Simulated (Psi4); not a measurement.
# CH$_{5}$OSi: single-point calculation

The run: single-point calculation of CH$_{5}$OSi, multiplicity 2. Method and program: TPSSh/def2-TZVPP, UKS (Psi4 1.11).

The geometry comes from this level: PBE0-D4/def2-TZVP.

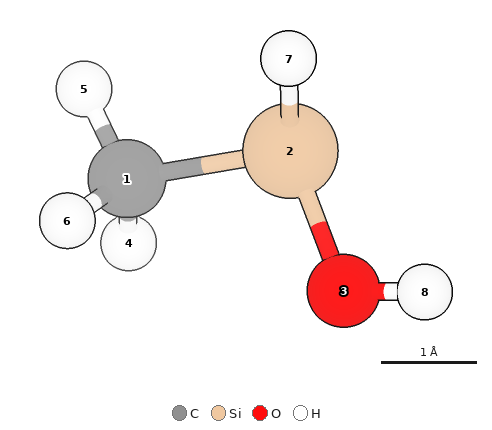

*The structure as given in the input (ball-and-stick view, seen at a tilt; atoms are numbered from 1 in the order of the input).*

### Input file (input.in)
```
memory 1.6 GB

molecule {
  0 2
  C     -0.688200     0.901800    -0.099400
  Si     0.670300    -0.323400    -0.458400
  O      0.201200    -1.753600     0.234600
  H     -1.628600     0.589000    -0.557100
  H     -0.424700     1.887000    -0.490900
  H     -0.841600     0.986400     0.980700
  H      1.974600     0.132900     0.129400
  H      0.828900    -2.477200     0.205400
  symmetry c1
}

set basis def2-TZVPP
set reference uks
set scf_type df
set damping_percentage 30

E = energy('tpssh')
```

Command:
```bash
psi4 input.in input.out -n 1
```

### The program's output
```
Psi4 1.11 release

   => Loading Basis Set <=

    Name: DEF2-TZVPP
    Role: ORBITAL
    Keyword: BASIS

         ---------------------------------------------------------
                                   SCF
                              UKS Reference
                        1 Threads,   1525 MiB Core
         ---------------------------------------------------------

  ==> Geometry <==

    Molecular point group: c1
    Full point group: C1

    Geometry (in Angstrom), charge = 0, multiplicity = 2:

       Center              X                  Y                   Z               Mass
    ------------   -----------------  -----------------  -----------------  -----------------
         C           -0.911448315709     1.313987720805     0.064429940112    12.000000000000
         SI           0.447051684291     0.088787720805    -0.294570059888    27.976926534650
         O           -0.022048315709    -1.341412279195     0.398429940112    15.994914619570
         H           -1.851848315709     1.001187720805    -0.393270059888     1.007825032230
         H           -0.647948315709     2.299187720805    -0.327070059888     1.007825032230
         H           -1.064848315709     1.398587720805     1.144529940112     1.007825032230
         H            1.751351684291     0.545087720805     0.293229940112     1.007825032230
         H            0.605651684291    -2.065012279195     0.369229940112     1.007825032230

  Running in c1 symmetry.

  Rotational constants: A =      0.72761  B =      0.23025  C =      0.18602 [cm^-1]
  Rotational constants: A =  21813.31033  B =   6902.66360  C =   5576.85831 [MHz]
  Nuclear repulsion =  108.449811621938380

  Charge       = 0
  Multiplicity = 2
  Electrons    = 33
  Nalpha       = 17
  Nbeta        = 16

  ==> Algorithm <==

  SCF Algorithm Type is DF.
  DIIS enabled.
  MOM disabled.
  Fractional occupation disabled.
  Guess Type is SAD.
  Energy threshold   = 1.00e-06
  Density threshold  = 1.00e-06
  Integral threshold = 1.00e-12

  ==> Primary Basis <==

  Basis Set: DEF2-TZVPP
    Blend: DEF2-TZVPP
    Number of shells: 66
    Number of basis functions: 174
    Number of Cartesian functions: 195
    Spherical Harmonics?: true
    Max angular momentum: 3

  ==> DFT Potential <==

   => LibXC <=

    Version 7.1.2

   => Composite Functional: TPSSH <=

    TPSSh Hyb-GGA Exchange-Correlation Functional

    Deriv               =              1
    GGA                 =           TRUE
    Meta                =           TRUE

    Exchange Hybrid     =           TRUE
    MP2 Hybrid          =          FALSE

   => Exchange Functionals <=

    0.9000   Tao, Perdew, Staroverov & Scuseria

   => Exact (HF) Exchange <=

    0.1000               HF

   => Correlation Functionals <=

    1.0000   Tao, Perdew, Staroverov & Scuseria

   => LibXC Density Thresholds  <==

    XC_HYB_MGGA_XC_TPSSH:  1.00E-15

   => Molecular Quadrature <=

    Radial Scheme          =       TREUTLER
    Pruning Scheme         =           NONE
    Nuclear Scheme         =       TREUTLER

    Blocking Scheme        =         OCTREE
    BS radius alpha        =              1
    Pruning alpha          =              1
    Radial Points          =             75
    Spherical Points       =            302
    Total Points           =         173763
    Total Blocks           =           1350
    Max Points             =            255
    Max Functions          =            172
    Weights Tolerance      =       1.00E-15

   => Loading Basis Set <=

    Name: (DEF2-TZVPP AUX)
    Role: JKFIT
    Keyword: DF_BASIS_SCF

  ==> Integral Setup <==

  DFHelper Memory: AOs need 0.089 GiB; user supplied 0.089 GiB.
  SCF_SUBTYPE=INCORE selected. In-core MEM_DF algorithm will be used.
  Using in-core AOs.

  ==> MemDFJK: Density-Fitted J/K Matrices <==

    J tasked:                   Yes
    K tasked:                   Yes
    wK tasked:                   No
    Memory [MiB]:                90
    Algorithm:                 Core
    Schwarz Cutoff:           1E-12
    Mask sparsity (%):       2.6225
    Fitting Condition:        1E-10

   => Auxiliary Basis Set <=

  Basis Set: (DEF2-TZVPP AUX)
    Blend: DEF2-UNIVERSAL-JKFIT
    Number of shells: 118
    Number of basis functions: 370
    Number of Cartesian functions: 437
    Spherical Harmonics?: true
    Max angular momentum: 4

  Cached 50.0% of DFT collocation blocks in 0.813 [GiB].

  Minimum eigenvalue in the overlap matrix is 4.8753697549E-04.
  Reciprocal condition number of the overlap matrix is 6.6578734452E-05.
    Using symmetric orthogonalization.

  ==> Pre-Iterations <==

  SCF Guess: Superposition of Atomic Densities via on-the-fly atomic UHF (no occupation information).

   -------------------------
    Irrep   Nso     Nmo
   -------------------------
     A        174     174
   -------------------------
    Total     174     174
   -------------------------

  ==> Iterations <==

                           Total Energy        Delta E     RMS |[F,P]|

   @DF-UKS iter SAD:  -405.28506651688747   -4.05285e+02   0.00000e+00
   @DF-UKS iter   1:  -405.45498810388295   -1.69922e-01   6.06106e-03 DIIS/ADIIS
   @DF-UKS iter   2:  -404.53599987437690    9.18988e-01   9.72635e-03 DIIS/ADIIS/DAMP=30%
   @DF-UKS iter   3:  -403.67032135547072    8.65679e-01   1.70634e-03 DIIS/ADIIS/DAMP=30%
   @DF-UKS iter   4:  -405.42400236603117   -1.75368e+00   1.64549e-03 DIIS/ADIIS/DAMP=30%
   @DF-UKS iter   5:  -405.74552877997201   -3.21526e-01   9.99673e-04 DIIS/ADIIS/DAMP=30%
   @DF-UKS iter   6:  -405.78014581413589   -3.46170e-02   5.27536e-04 DIIS/ADIIS/DAMP=30%
   @DF-UKS iter   7:  -405.80781230568363   -2.76665e-02   2.50262e-04 DIIS/ADIIS/DAMP=30%
   @DF-UKS iter   8:  -405.88084201541039   -7.30297e-02   1.69745e-04 DIIS/ADIIS/DAMP=30%
   @DF-UKS iter   9:  -405.89088792135027   -1.00459e-02   1.02930e-04 DIIS/ADIIS/DAMP=30%
   @DF-UKS iter  10:  -405.90059790333953   -9.70998e-03   5.96528e-05 DIIS/DAMP=30%
   @DF-UKS iter  11:  -405.90450760736582   -3.90970e-03   2.60671e-05 DIIS/DAMP=30%
   @DF-UKS iter  12:  -405.90971495570102   -5.20735e-03   1.38455e-05 DIIS/DAMP=30%
   @DF-UKS iter  13:  -405.91197523164192   -2.26028e-03   7.17273e-06 DIIS/DAMP=30%
   @DF-UKS iter  14:  -405.91319917406099   -1.22394e-03   2.89428e-06 DIIS/DAMP=30%
   @DF-UKS iter  15:  -405.91378238136838   -5.83207e-04   9.63926e-07 DIIS/DAMP=30%
   @DF-UKS iter  16:  -405.91464058194958   -8.58201e-04   1.00356e-06 DIIS/DAMP=30%
   @DF-UKS iter  17:  -405.91444599083655    1.94591e-04   3.56644e-07 DIIS/DAMP=30%
   @DF-UKS iter  18:  -405.91448892633690   -4.29355e-05   8.01090e-08 DIIS/DAMP=30%
   @DF-UKS iter  19:  -405.91459695315757   -1.08027e-04   1.75648e-07 DIIS/DAMP=30%
   @DF-UKS iter  20:  -405.91454637759057    5.05756e-05   3.41292e-08 DIIS/DAMP=30%
   @DF-UKS iter  21:  -405.91456402177113   -1.76442e-05   2.89927e-08 DIIS/DAMP=30%
   @DF-UKS iter  22:  -405.91456418951975   -1.67749e-07   1.21727e-08 DIIS/DAMP=30%
  Energy and wave function converged.

  ==> Post-Iterations <==

   Electrons on quadrature grid:
      Nalpha   =   17.0000111728 ; deviation = 1.117e-05
      Nbeta    =   16.0000087358 ; deviation = 8.736e-06
      Ntotal   =   33.0000199086 ; deviation = 1.991e-05

   @Spin Contamination Metric:   2.203826069E-03
   @S^2 Expected:                7.500000000E-01
   @S^2 Observed:                7.522038261E-01
   @S   Expected:                5.000000000E-01
   @S   Observed:                5.000000000E-01

    Orbital Energies [Eh]
    ---------------------

    Alpha Occupied:

       1A    -65.990825     2A    -19.059614     3A    -10.099446
       4A     -5.219182     5A     -3.569324     6A     -3.566289
       7A     -3.564207     8A     -0.986971     9A     -0.685666
      10A     -0.529602    11A     -0.440464    12A     -0.397493
      13A     -0.386507    14A     -0.354922    15A     -0.338046
      16A     -0.302621    17A     -0.182699

    Alpha Virtual:

      18A      0.001951    19A      0.034226    20A      0.066899
      21A      0.084561    22A      0.099071    23A      0.105612
      24A      0.112861    25A      0.178067    26A      0.186230
      27A      0.196832    28A      0.214377    29A      0.219646
      30A      0.248594    31A      0.261326    32A      0.294895
      33A      0.307223    34A      0.351033    35A      0.370354
      36A      0.387391    37A      0.413251    38A      0.444819
      39A      0.449522    40A      0.481801    41A      0.498870
      42A      0.518383    43A      0.580125    44A      0.613886
      45A      0.640922    46A      0.648884    47A      0.680573
      48A      0.736420    49A      0.750455    50A      0.829572
      51A      0.840141    52A      0.852764    53A      0.866506
      54A      0.881339    55A      0.913201    56A      0.933174
      57A      0.951284    58A      0.953369    59A      0.996496
      60A      1.037785    61A      1.054399    62A      1.087178
      63A      1.133492    64A      1.151152    65A      1.200642
      66A      1.224286    67A      1.245413    68A      1.295516
      69A      1.301850    70A      1.322767    71A      1.335121
      72A      1.344274    73A      1.403096    74A      1.435320
      75A      1.457328    76A      1.482716    77A      1.498790
      78A      1.522154    79A      1.552639    80A      1.573916
      81A      1.613153    82A      1.707522    83A      1.829020
      84A      1.843645    85A      1.959463    86A      1.985429
      87A      2.016059    88A      2.047334    89A      2.164616
      90A      2.237551    91A      2.473264    92A      2.572482
      93A      2.592709    94A      2.661876    95A      2.703724
      96A      2.792710    97A      2.851470    98A      2.874663
      99A      2.888581   100A      2.946071   101A      2.964920
     102A      3.000933   103A      3.032367   104A      3.087612
     105A      3.118731   106A      3.250402   107A      3.263328
     108A      3.339651   109A      3.363903   110A      3.383588
     111A      3.392793   112A      3.424195   113A      3.443577
     114A      3.471945   115A      3.500036   116A      3.560594
     117A      3.578181   118A      3.600761   119A      3.673591
     120A      3.703270   121A      3.712068   122A      3.829854
     123A      3.850704   124A      3.885412   125A      3.912106
     126A      3.926517   127A      3.993072   128A      4.018585
     129A      4.047421   130A      4.071164   131A      4.098875
     132A      4.122147   133A      4.142751   134A      4.172607
     135A      4.216726   136A      4.279923   137A      4.310987
     138A      4.456577   139A      4.525851   140A      4.582376
     141A      4.591630   142A      4.635484   143A      4.678413
     144A      4.720784   145A      4.944489   146A      5.062566
     147A      5.120365   148A      5.167482   149A      5.186228
     150A      5.195049   151A      5.227998   152A      5.269022
     153A      5.318491   154A      5.347017   155A      5.433241
     156A      5.456327   157A      5.536063   158A      5.573456
     159A      5.684847   160A      5.691227   161A      6.175349
     162A      6.431195   163A      6.539213   164A      6.575781
     165A      6.594516   166A      6.665686   167A      6.703019
     168A      6.741890   169A      7.093640   170A      7.282404
     171A      7.505858   172A     11.780724   173A     23.452254
     174A     43.761071

    Beta Occupied:

       1A    -65.987823     2A    -19.056695     3A    -10.098503
       4A     -5.215809     5A     -3.564344     6A     -3.562201
       7A     -3.560519     8A     -0.981432     9A     -0.682403
      10A     -0.524218    11A     -0.427633    12A     -0.392046
      13A     -0.384527    14A     -0.346807    15A     -0.326024
      16A     -0.295269

    Beta Virtual:

      17A     -0.082906    18A      0.012217    19A      0.042438
      20A      0.078377    21A      0.097928    22A      0.109316
      23A      0.110908    24A      0.118112    25A      0.188979
      26A      0.196760    27A      0.206819    28A      0.219335
      29A      0.227118    30A      0.254475    31A      0.275994
      32A      0.305765    33A      0.328973    34A      0.362400
      35A      0.387107    36A      0.394081    37A      0.415656
      38A      0.448479    39A      0.451858    40A      0.485614
      41A      0.507060    42A      0.524207    43A      0.587741
      44A      0.619290    45A      0.649595    46A      0.654702
      47A      0.689828    48A      0.741915    49A      0.761888
      50A      0.839869    51A      0.849962    52A      0.860104
      53A      0.868656    54A      0.889659    55A      0.924223
      56A      0.936447    57A      0.960563    58A      0.967922
      59A      1.010468    60A      1.055585    61A      1.059760
      62A      1.098028    63A      1.143529    64A      1.161190
      65A      1.209418    66A      1.235520    67A      1.253057
      68A      1.304723    69A      1.314120    70A      1.335541
      71A      1.345439    72A      1.362568    73A      1.409609
      74A      1.442260    75A      1.470222    76A      1.488110
      77A      1.505093    78A      1.531805    79A      1.559798
      80A      1.579724    81A      1.626608    82A      1.720938
      83A      1.836599    84A      1.848206    85A      1.967919
      86A      1.988666    87A      2.022491    88A      2.052450
      89A      2.170282    90A      2.244232    91A      2.478347
      92A      2.577092    93A      2.595845    94A      2.669196
      95A      2.709503    96A      2.814940    97A      2.854626
      98A      2.884229    99A      2.893294   100A      2.951322
     101A      2.969145   102A      3.007842   103A      3.037240
     104A      3.093278   105A      3.123850   106A      3.253584
     107A      3.265991   108A      3.343122   109A      3.366165
     110A      3.388345   111A      3.410443   112A      3.435999
     113A      3.448005   114A      3.478833   115A      3.505969
     116A      3.579538   117A      3.605093   118A      3.609158
     119A      3.692792   120A      3.712622   121A      3.760609
     122A      3.852483   123A      3.871597   124A      3.893041
     125A      3.920689   126A      3.930864   127A      4.003872
     128A      4.023945   129A      4.050596   130A      4.082848
     131A      4.111524   132A      4.128813   133A      4.145544
     134A      4.174947   135A      4.224064   136A      4.283971
     137A      4.313479   138A      4.467663   139A      4.551403
     140A      4.588076   141A      4.604045   142A      4.640643
     143A      4.697644   144A      4.729716   145A      4.950399
     146A      5.073359   147A      5.129716   148A      5.172739
     149A      5.188921   150A      5.199814   151A      5.232116
     152A      5.275999   153A      5.325761   154A      5.355023
     155A      5.437347   156A      5.460887   157A      5.543961
     158A      5.582486   159A      5.689687   160A      5.694468
     161A      6.191653   162A      6.439953   163A      6.548733
     164A      6.582910   165A      6.603633   166A      6.678106
     167A      6.708935   168A      6.752564   169A      7.104347
     170A      7.288902   171A      7.513171   172A     11.792159
     173A     23.453855   174A     43.764440

    Final Occupation by Irrep:
              A
    DOCC [    16 ]
    SOCC [     1 ]
    NA   [    17 ]
    NB   [    16 ]

  @DF-UKS Final Energy:  -405.91456418951975

   => Energetics <=

    Nuclear Repulsion Energy =            108.4498116219383803
    One-Electron Energy =                -774.8929894347958225
    Two-Electron Energy =                 293.8564201171176933
    DFT Exchange-Correlation Energy =     -33.3278064937799883
    Empirical Dispersion Energy =           0.0000000000000000
    VV10 Nonlocal Energy =                  0.0000000000000000
    Total Energy =                       -405.9145641895197514

  UHF NO Occupations:
  HONO-2 :   15  A 1.9998430
  HONO-1 :   16  A 1.9992166
  HONO-0 :   17  A 1.0000000
  LUNO+0 :   18  A 0.0007834
  LUNO+1 :   19  A 0.0001570
  LUNO+2 :   20  A 0.0000941
  LUNO+3 :   21  A 0.0000260

Computation Completed

Properties will be evaluated at   0.000000,   0.000000,   0.000000 [a0]

Properties computed using the SCF density matrix

 Multipole Moments:

 ------------------------------------------------------------------------------------
     Multipole            Electronic (a.u.)      Nuclear  (a.u.)        Total (a.u.)
 ------------------------------------------------------------------------------------

 L = 1.  Multiply by 2.5417464519 to convert [e a0] to [Debye]
 Dipole X            :          1.2881239           -1.1224868            0.1656372
 Dipole Y            :         -3.0545226            2.9757419           -0.0787807
 Dipole Z            :         -1.0090129            1.0141934            0.0051805
 Magnitude           :                                                    0.1834909

 ------------------------------------------------------------------------------------

	total time  =        101 seconds =       1.68 minutes

    Psi4 run time: 0:01:40.70
```

### Results in brief

```tsv
quantity	value
outcome	converged
total energy	−405.914564 hartree
basis functions	174
⟨S²⟩	0.752
dipole moment	0.47 D
hardware	1 thread of AMD EPYC (Zen 3), 16 GiB of memory available, shared host
wall time	1.7 min
peak memory	1.1 GiB
```
